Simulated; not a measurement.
# Scatterers in a linear Hf chain, part 4 of 5

Which defect blocks the current most, and in which spin?

DFT PBE, plane waves, PAW; relaxation of a chain's period (the session's first sound run).

So far, conductance of the junction (G₀): step 5 (transmission, 13 atoms, defect C set into the chain) 1.49. Also absolute moment (μB): step 2 (relaxing the period) 0.169; step 3 (channels of the lead, other starting moments, k-mesh 1×1×31) 0.216.

### 7. Relaxation of the scattering region, 12 atoms, defect one Hf replaced by Cd

This step: DFT PBE, plane waves, PAW; relaxation of a junction in a chain, ends held.

System of this step: linear Hf chain, one Hf replaced by Cd. The cell holds 12 atoms: 11 Hf and 1 Cd. Its edges and angles: a = 7.500 Å, b = 7.500 Å, c = 30.645 Å, α = 90.0°, β = 90.0°, γ = 90.0°. Regions: held atoms, 7 atoms (7 Hf); free atoms, 5 atoms (4 Hf and 1 Cd). Vacuum lies along a and b. The structure's axis is c.

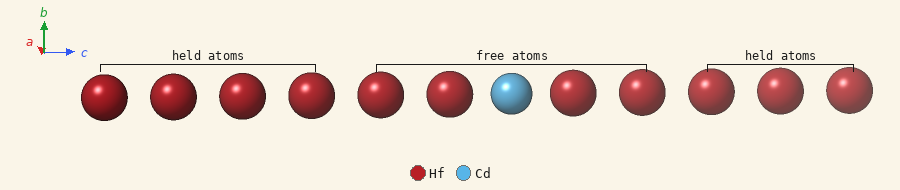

The cell of this step (hafnium red, cadmium blue).

5 atoms at the defect are free to relax, while 7 stay where the perfect chain has them, so that the ends still repeat as a lead.

input.yaml reads:

```yaml
crystal:
  lattice:
    - [7.5, 0.0, 0.0]
    - [0.0, 7.5, 0.0]
    - [0.0, 0.0, 30.6449100335]
  atoms:
    - { symbol: Hf, position: [0.5, 0.5, 0.0], spin: 0.17 }
    - { symbol: Hf, position: [0.5, 0.5, 0.084850714], spin: 0.17 }
    - { symbol: Hf, position: [0.5, 0.5, 0.169701428], spin: 0.17 }
    - { symbol: Hf, position: [0.5, 0.5, 0.254552143], spin: 0.17 }
    - { symbol: Hf, position: [0.5, 0.5, 0.339402857], spin: 0.17 }
    - { symbol: Hf, position: [0.5, 0.5, 0.424253571], spin: 0.17 }
    - { symbol: Cd, position: [0.5, 0.5, 0.5] }
    - { symbol: Hf, position: [0.5, 0.5, 0.575746429], spin: 0.17 }
    - { symbol: Hf, position: [0.5, 0.5, 0.660597143], spin: 0.17 }
    - { symbol: Hf, position: [0.5, 0.5, 0.745447857], spin: 0.17 }
    - { symbol: Hf, position: [0.5, 0.5, 0.830298572], spin: 0.17 }
    - { symbol: Hf, position: [0.5, 0.5, 0.915149286], spin: 0.17 }
magnetization:
  spin_polarized: true
kpoints:
  mp_grid: { grid: [1, 1, 2] }
scf:
  occupations: { method: fermi_dirac, width: 0.05 }
hamiltonian:
  xc: pbe
relax:
  constraints: [{ sites: [0, 1, 2, 3, 9, 10, 11] }]
  f_tol: 0.03
  max_steps: 40
```

On the command line:

```sh
> dft run input.yaml --threads 4 --pin off --max-ram 8192MiB --backend cpu --events-out ev --progress --plain --runs-dir out
```

Numbers of over 12 decimals in the logs are rounded to 6 here.

Log:

```text
[...]
Crystal: 12 atoms, lattice volume = 1723.776 Å³
Basis set: ecut = 420 eV, 33767 PW (Γ), exchange–correlation on 108×108×432 points (8 copies of the dense FFT grid, shifted against one another)
Bands: 185, of which v1, the nominal top of the filled ones, is band 153 counted from 1 (152 counted from 0)
Symmetry: 16 space group operations
[...]
k-points: 2
[...]
Starting moments: Σ|m| = 1.87 μB on 11 of 12 sites
[...]
SCF iter   1: F=—  HF=-181137.839574 eV  |F-HF|=—  |Δ(HF+E_count)|=         —  Δρ=1.48e-2 (↑1.48e-2 ↓1.48e-2)  dr2=2.85e1  dr2_m=1.39e-2  M=0.955 μB ∫|m|=0.957 μB  β_m=0.30  ethr=3.10e-3  ⟨swp⟩=7.0  Hψ=2707  notcnv=0
[...]
SCF iter  19: F=-181139.569603 eV  HF=-181139.569603 eV  |F-HF|=6.33e-8  |Δ(HF+E_count)|=   7.56e-8  Δρ=1.51e-6 (↑1.51e-6 ↓1.16e-6)  dr2=1.39e-7  dr2_m=1.89e-8  M=1.923 μB ∫|m|=2.132 μB  ethr=8.66e-11  ⟨swp⟩=2.0  Hψ=2152  notcnv=0
SCF 1 converged in 19 iterations: F = -181139.569603 eV  dr2 = 1.39e-7
[...]
relax step   1: F+E_penalty+E_count = -181139.56960306 eV  Δ(F+E_penalty+E_count) = +0.000e0 eV  max|allowed force component| = 6.187e0 eV/Å  Δτ_max = 0.0000 Å  (19 SCF iters, dr2 threshold 2.25e-5 eV, accepted)
[...]
SCF iter  11: F=-181141.247665 eV  HF=-181141.247666 eV  |F-HF|=1.31e-6  |Δ(HF+E_count)|=   3.25e-6  Δρ=4.26e-6 (↑4.26e-6 ↓3.98e-6)  dr2=1.51e-6  dr2_m=1.02e-7  M=2.559 μB ∫|m|=2.638 μB  ethr=1.85e-9  ⟨swp⟩=2.0  Hψ=2303  notcnv=0
SCF 2 converged in 11 iterations: F = -181141.247665 eV  dr2 = 1.51e-6
relax step   2: F+E_penalty+E_count = -181141.24766496 eV  Δ(F+E_penalty+E_count) = -1.678e0 eV  max|allowed force component| = 2.194e0 eV/Å  Δτ_max = 0.1998 Å  (11 SCF iters, dr2 threshold 1.00e-4 eV, accepted)
[...]
SCF iter  11: F=-181141.539628 eV  HF=-181141.539630 eV  |F-HF|=1.68e-6  |Δ(HF+E_count)|=   6.52e-6  Δρ=5.32e-6 (↑4.14e-6 ↓5.32e-6)  dr2=2.25e-6  dr2_m=2.27e-7  M=2.943 μB ∫|m|=3.018 μB  ethr=8.07e-10  ⟨swp⟩=2.0  Hψ=2220  notcnv=0
SCF 3 converged in 11 iterations: F = -181141.539628 eV  dr2 = 2.25e-6
relax step   3: F+E_penalty+E_count = -181141.53962836 eV  Δ(F+E_penalty+E_count) = -2.920e-1 eV  max|allowed force component| = 4.087e-1 eV/Å  Δτ_max = 0.1686 Å  (11 SCF iters, dr2 threshold 1.00e-4 eV, accepted)
[...]
relax step   4: F+E_penalty+E_count = -181141.54730342 eV  Δ(F+E_penalty+E_count) = -7.675e-3 eV  max|allowed force component| = 5.720e-2 eV/Å  Δτ_max = 0.0189 Å  (11 SCF iters, dr2 threshold 1.04e-5 eV, accepted)
SCF iter   1: F=—  HF=-181141.547979 eV  |F-HF|=—  |Δ(HF+E_count)|=         —  Δρ=8.45e-5 (↑8.45e-5 ↓7.33e-5)  dr2=5.90e-4  dr2_m=5.64e-6  M=2.885 μB ∫|m|=2.954 μB  β_m=0.65  ethr=2.27e-6  ⟨swp⟩=2.5  Hψ=972  notcnv=0  defer=4
[...]
SCF iter  10: F=-181141.547487 eV  HF=-181141.547487 eV  |F-HF|=4.42e-9  |Δ(HF+E_count)|=   4.13e-9  Δρ=1.87e-7 (↑1.87e-7 ↓1.04e-7)  dr2=5.13e-9  dr2_m=2.72e-10  M=2.889 μB ∫|m|=2.957 μB  ethr=1.12e-12  ⟨swp⟩=1.0  Hψ=2110  notcnv=0
SCF 5 converged in 10 iterations: F = -181141.547487 eV  dr2 = 5.13e-9
relax step   5: F+E_penalty+E_count = -181141.54748702 eV  Δ(F+E_penalty+E_count) = -1.836e-4 eV  max|allowed force component| = 2.369e-3 eV/Å  Δτ_max = 0.0037 Å  (10 SCF iters, accepted)
SCF converged after 10 iterations
Magnetization: 2.8889 μB (154.4445 up, 151.5555 down)
Absolute magnetization: 2.9758 μB (∫|ρ↑−ρ↓|, with the PAW one-centre terms)
[...]
Per-site moments (μB) at R_I (Å): [(0.00948659, 1.072600), (0.135073, 1.072600), (0.074216, 1.072600), (0.113153, 1.041281), (0.078748, 0.959985), (0.100445, 0.959985), (0.00234946, 1.101446), (0.100445, 0.959985), (0.078748, 0.959985), (0.113153, 1.041281), (0.074216, 1.072600), (0.135073, 1.072600)]
Free energy (F): -181141.547487 eV
[...]
Internal energy: -181141.350755 eV  (E = F + TS)
E sigma→0 (E₀):  -181141.449121 eV
Entropy (-TS):   -0.196732 eV (-16.394 meV/atom)
Fermi energy:    0.339198 eV
[...]
--- Forces (eV/Å), atoms counted from 1 ---
  atom   1  Hf    -0.00000000     0.00000000     0.00000000
  atom   2  Hf     0.00000000     0.00000000    -0.43140643
  atom   3  Hf     0.00000000     0.00000000     0.77962420
  atom   4  Hf     0.00000000     0.00000000    -1.93149981
  atom   5  Hf    -0.00000000    -0.00000000    -0.00236896
  atom   6  Hf     0.00000000     0.00000000    -0.00096482
  atom   7  Cd     0.00000000     0.00000000     0.00000000
  atom   8  Hf     0.00000000     0.00000000     0.00096482
  atom   9  Hf    -0.00000000    -0.00000000     0.00236896
  atom  10  Hf     0.00000000     0.00000000     1.93149981
  atom  11  Hf     0.00000000     0.00000000    -0.77962420
  atom  12  Hf     0.00000000     0.00000000     0.43140643
  max |Σ_I F_I| component: 1.11e-16 eV/Å
--- Relaxed structure (5 steps of the walk, 5 accepted, 0 SCFs on fresh bases) ---
  F+E_penalty+E_count = -181141.54748702 eV   max|allowed force component| = 2.369e-3 eV/Å
  atoms:
    - { symbol: Hf, position: [0.5, 0.5, 0.0] }
    - { symbol: Hf, position: [0.5, 0.5, 0.084850714] }
    - { symbol: Hf, position: [0.5, 0.5, 0.169701428] }
    - { symbol: Hf, position: [0.5, 0.5, 0.254552143] }
    - { symbol: Hf, position: [0.5, 0.5, 0.336925] }
    - { symbol: Hf, position: [0.5, 0.5, 0.412867] }
    - { symbol: Cd, position: [0.5, 0.5, 0.5] }
    - { symbol: Hf, position: [0.5, 0.5, 0.587133] }
    - { symbol: Hf, position: [0.5, 0.5, 0.663075] }
    - { symbol: Hf, position: [0.5, 0.5, 0.745447857] }
    - { symbol: Hf, position: [0.5, 0.5, 0.830298572] }
    - { symbol: Hf, position: [0.5, 0.5, 0.915149286] }
```

It took 4.1 min on 4 threads of Arm Neoverse V1, shared host; peak memory 4.6 GiB.

Relaxation path:

```csv
step,energy less that of the first step (eV),largest force component (eV/Å)
1,0.0000,6.1870
2,-1.6781,2.1938
3,-1.9700,0.4087
4,-1.9777,0.0572
5,-1.9779,0.0024
```

The run keeps the 16 symmetry operations that it works with, so distortions that break them were not tested.

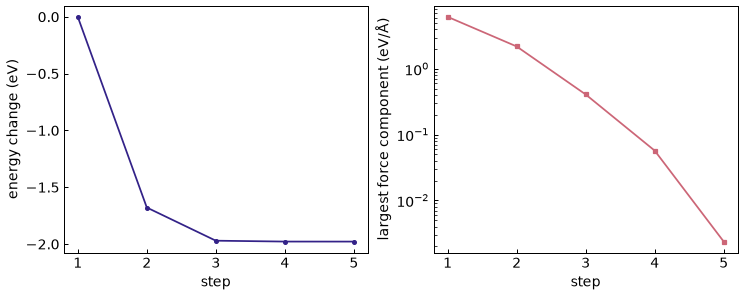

Energy and largest force along the relaxation.

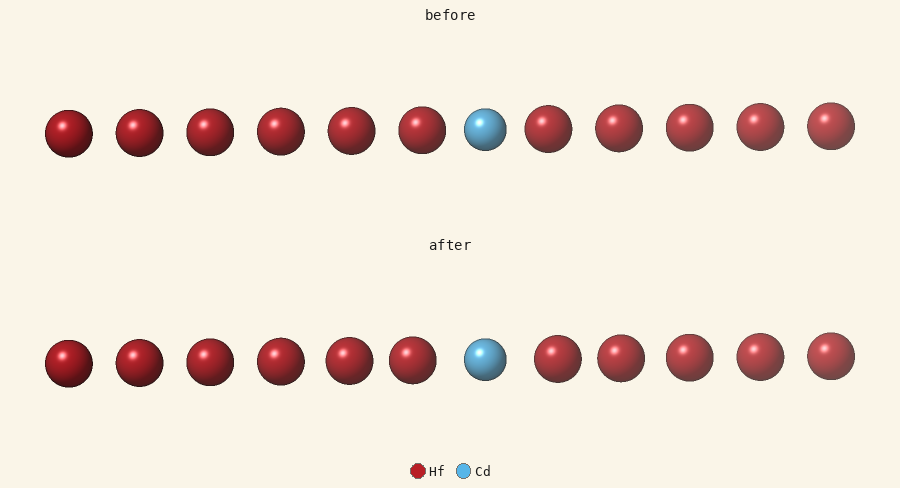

The structure before and after the relaxation, drawn at the same scale.

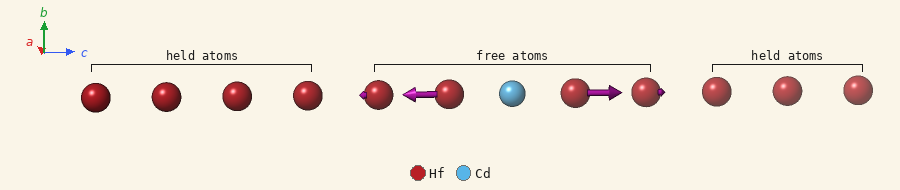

Displacements in the relaxation, exaggerated; the longest in the cell stands for 0.35 Å.

The atoms that moved most (Å):

```csv
atom,dx,dy,dz,length
Hf6,0.000,0.000,-0.349,0.349
Hf8,0.000,0.000,0.349,0.349
Hf5,0.000,0.000,-0.076,0.076
Hf9,0.000,0.000,0.076,0.076
```

This step gave:

| Quantity | Value |
| --- | --- |
| energy at zero smearing | -181141.4491 eV |
| total moment | 2.889 μB |
| absolute moment | 2.976 μB |

Site moment by atom:

| atom | site moment (μB) |
| --- | --- |
| Hf1 | 0.009 |
| Hf2 | 0.135 |
| Hf3 | 0.074 |
| Hf4 | 0.113 |
| Hf5 | 0.079 |
| Hf6 | 0.100 |
| Cd7 | 0.002 |
| Hf8 | 0.100 |
| Hf9 | 0.079 |
| Hf10 | 0.113 |
| Hf11 | 0.074 |
| Hf12 | 0.135 |

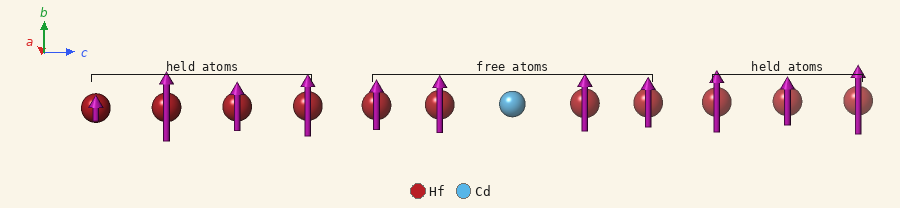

Site moment as arrows, the longest 0.135 μB. Up and down stand for the sign. Arrows give size and sign along the axis of quantisation, drawn up and down the page. Each arrow also spans its atom, so small moments look longer than they are.

The largest force component on a free atom ends at 0.002 eV/Å, under the limit of 0.03. Cd ends nearest to Hf at 2.67 Å and Hf at 2.67 Å.

### 8. Transmission, 12 atoms, defect one Hf replaced by Cd

This step: DFT PBE, plane waves, PAW; transmission of a junction in a chain.

The transmission is computed for this geometry in the same way.

input.yaml reads:

```yaml
crystal:
  lattice:
    - [7.5, 0.0, 0.0]
    - [0.0, 7.5, 0.0]
    - [0.0, 0.0, 30.6449100335]
  atoms:
    - { symbol: Hf, position: [0.5, 0.5, 0.0], spin: 0.17 }
    - { symbol: Hf, position: [0.5, 0.5, 0.084850714], spin: 0.17 }
    - { symbol: Hf, position: [0.5, 0.5, 0.169701428], spin: 0.17 }
    - { symbol: Hf, position: [0.5, 0.5, 0.254552143], spin: 0.17 }
    - { symbol: Hf, position: [0.5, 0.5, 0.3369252986], spin: 0.23 }
    - { symbol: Hf, position: [0.5, 0.5, 0.4128673257], spin: 0.29 }
    - { symbol: Cd, position: [0.5, 0.5, 0.5] }
    - { symbol: Hf, position: [0.5, 0.5, 0.5871326743], spin: 0.29 }
    - { symbol: Hf, position: [0.5, 0.5, 0.6630747014], spin: 0.23 }
    - { symbol: Hf, position: [0.5, 0.5, 0.745447857], spin: 0.17 }
    - { symbol: Hf, position: [0.5, 0.5, 0.830298572], spin: 0.17 }
    - { symbol: Hf, position: [0.5, 0.5, 0.915149286], spin: 0.17 }
magnetization:
  spin_polarized: true
kpoints:
  mp_grid: { grid: [1, 1, 4] }
scf:
  occupations: { method: fermi_dirac, width: 0.05 }
hamiltonian:
  xc: pbe
output:
  transmission:
    e_range: [-2, 2]
    de: 0.035
    kmesh: [1, 1]
    reduced_basis: true
    leads: [[11, 0]]
  dos: { projected: true, e_range: [-4, 3] }
  write_potential: true
  write_density: true
  volumetric_format: npy
```

Log:

```text
[...]
Crystal: 12 atoms, lattice volume = 1723.776 Å³
Basis set: ecut = 420 eV, 33767 PW (Γ)
Bands: 185, of which v1, the nominal top of the filled ones, is band 153 counted from 1 (152 counted from 0)
Symmetry: 16 space group operations
[...]
k-points: 3 of 4
[...]
Starting moments: Σ|m| = 2.23 μB on 11 of 12 sites
[...]
SCF iter   1: F=—  HF=-181138.453721 eV  |F-HF|=—  |Δ(HF+E_count)|=         —  Δρ=1.57e-2 (↑1.54e-2 ↓1.57e-2)  dr2=3.22e1  dr2_m=2.38e-2  M=1.200 μB ∫|m|=1.209 μB  β_m=0.30  ethr=3.10e-3  ⟨swp⟩=7.0  Hψ=3943  notcnv=0
[...]
SCF iter  21: F=-181141.534346 eV  HF=-181141.534346 eV  |F-HF|=5.03e-9  |Δ(HF+E_count)|=   3.29e-9  Δρ=1.55e-7 (↑1.55e-7 ↓1.08e-7)  dr2=5.77e-9  dr2_m=1.71e-10  M=3.248 μB ∫|m|=3.294 μB  ethr=2.20e-12  ⟨swp⟩=3.0  Hψ=2649  notcnv=0
SCF 1 converged in 21 iterations: F = -181141.534346 eV  dr2 = 5.77e-9
[...]
transmission: 78 of 468 steps passed
transmission: 117 of 468 steps passed
[...]
transmission: 468 of 468 steps passed
[...]
SCF converged after 21 iterations
Magnetization: 3.2476 μB (154.6238 up, 151.3762 down)
Absolute magnetization: 3.3127 μB (∫|ρ↑−ρ↓|, with the PAW one-centre terms)
[...]
Per-site moments (μB) at R_I (Å): [(0.020133, 1.072600), (0.143004, 1.072600), (0.078877, 1.072600), (0.138587, 1.041281), (0.087931, 0.959985), (0.099917, 0.959985), (0.00333099, 1.101446), (0.099917, 0.959985), (0.087931, 0.959985), (0.138587, 1.041281), (0.078877, 1.072600), (0.143004, 1.072600)]
Free energy (F): -181141.534346 eV
[...]
Internal energy: -181141.334328 eV  (E = F + TS)
E sigma→0 (E₀):  -181141.434337 eV
Entropy (-TS):   -0.200018 eV (-16.668 meV/atom)
Fermi energy:    0.345892 eV
[...]
--- Band table (eV; the first three rows and the last of 6) ---
  k-point 0 ↑: bands = [... 149 lower, 0.0671, 0.0892, 0.0892, 0.2151, 0.2407, 0.2789, 0.3910, 0.3910, ... 28 higher]
  k-point 1 ↑: bands = [... 149 lower, 0.0330, 0.0330, 0.1803, 0.2417, 0.2770, 0.3662, 0.4081, 0.4604, ... 28 higher]
  k-point 2 ↑: bands = [... 149 lower, -0.0173, -0.0173, 0.1897, 0.2428, 0.2751, 0.4101, 0.5015, 0.5346, ... 28 higher]
  k-point 2 ↓: bands = [... 149 lower, 0.0818, 0.0818, 0.4503, 0.5395, 0.5903, 0.6126, 0.6429, 0.6540, ... 28 higher]
--- Transmission ---
  basis      : 497 plane waves across, 39 finite elements along
  points     : 1, standing for a mesh of 1 x 1
[...]
filled         : 44.7 meV under the level at which it is neutral
    channels       : 4.000000e0 up, 4.000000e0 down
[...]
junction   : crystal 0 to crystal 0, 0.60 to 28.65 Å
    transmission   : 1.395092e0 up, 1.370005e0 down
[...]
conductance    : 1.9070e14 S/m² at 300 K (1.8998e14 on every other energy)
[...]
resistance     : 3.5367e-3 Ω µm² beyond half of each lead's own
```

The job ended after 4.1 min (4 threads; peak memory 5.6 GiB).

Numbers from this step:

| Quantity | Value |
| --- | --- |
| energy at zero smearing | -181141.4343 eV |
| total moment | 3.248 μB |
| absolute moment | 3.313 μB |
| transmission at the energy nearest the Fermi level, spin up | 1.395 |
| transmission at the energy nearest the Fermi level, spin down | 1.370 |
| channels at the energy nearest the Fermi level, spin up | 4 |
| step of the lead's Hamiltonian | 177 meV |
| conductance of the junction | 1.384 G₀ |

Transmission against energy, zero at the Fermi level:

```
energy (eV)  spin up  spin down
    -2.0000    0.959      0.961
    -1.7550    0.989      0.955
    -1.5100    0.922      0.922
    -1.2650    0.664       1.12
    -0.9850     1.03      0.748
    -0.7400     1.10      0.989
    -0.4950     1.17       1.10
    -0.2500     1.31       1.21
    -0.0050     1.40       1.37
     0.2400     1.44       1.51
     0.4850     1.71       1.66
     0.7650     2.58       2.47
     0.8000     2.69       2.64
     0.8350     2.67       2.74
     1.0100    0.793       1.64
     1.2550    0.520      0.658
     1.5000    0.508      0.542
     1.7450    0.962      0.424
```

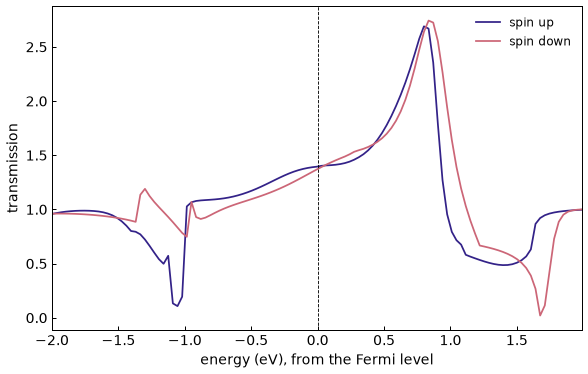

Transmission against energy.

Open channels of the lead against energy, zero at the Fermi level:

| energy (eV) | spin up | spin down |
| --- | --- | --- |
| -2.000 | 1 | 1 |
| -1.790 | 1 | 1 |
| -1.615 | 1 | 1 |
| -1.405 | 1 | 1 |
| -1.195 | 3 | 3 |
| -0.985 | 4 | 3 |
| -0.810 | 4 | 4 |
| -0.600 | 4 | 4 |
| -0.390 | 4 | 4 |
| -0.215 | 4 | 4 |
| -0.005 | 4 | 4 |
| 0.205 | 5 | 6 |
| 0.415 | 6 | 6 |
| 0.590 | 6 | 6 |
| 0.800 | 6 | 6 |
| 1.010 | 6 | 6 |
| 1.185 | 4 | 6 |
| 1.395 | 4 | 4 |
| 1.605 | 4 | 4 |
| 1.815 | 3 | 3 |

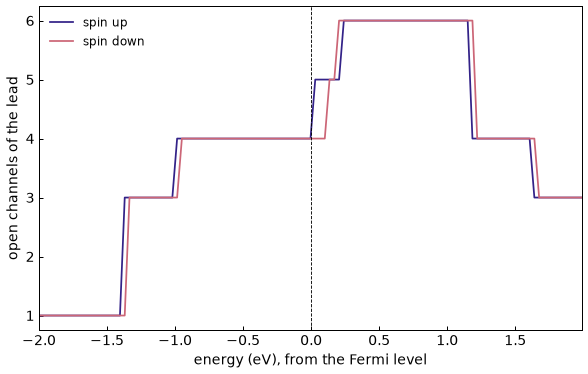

Open channels of the lead, plotted against energy.

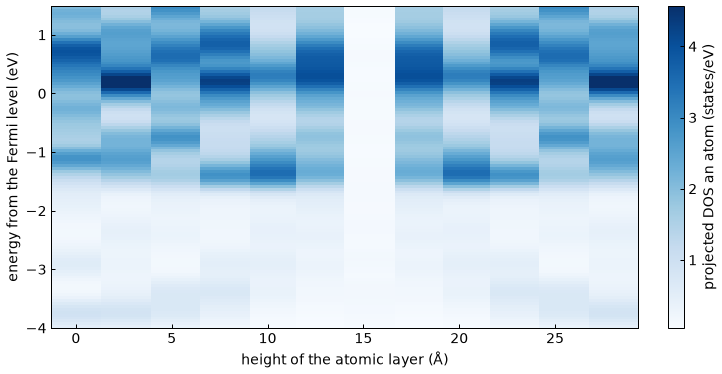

Projected DOS an atom over height of the atomic layer and energy from the Fermi level. Layers: Hf Hf Hf Hf Hf Hf Cd Hf Hf Hf Hf Hf (hydrogen named only where alone); broadened by a Gaussian of 0.15 eV, since few k-points sample the long cell.

The conductance is 1.38 G₀, with 4 spin-up and 4 spin-down channels open in the lead. The lead's Hamiltonian steps by 177.0 meV, which the program calls too much for a lead.

[end of part 4 of 5]

[Logs are printed without paths, hosts, clocks, repeated set-up lines and the standing remarks that a program may print on its own settings, such as how far it seeks lower states.]

[Hosts, paths, dates, database ids (printed as entryN), source tags and the programs' standing remarks are cut or masked in the printed files.]
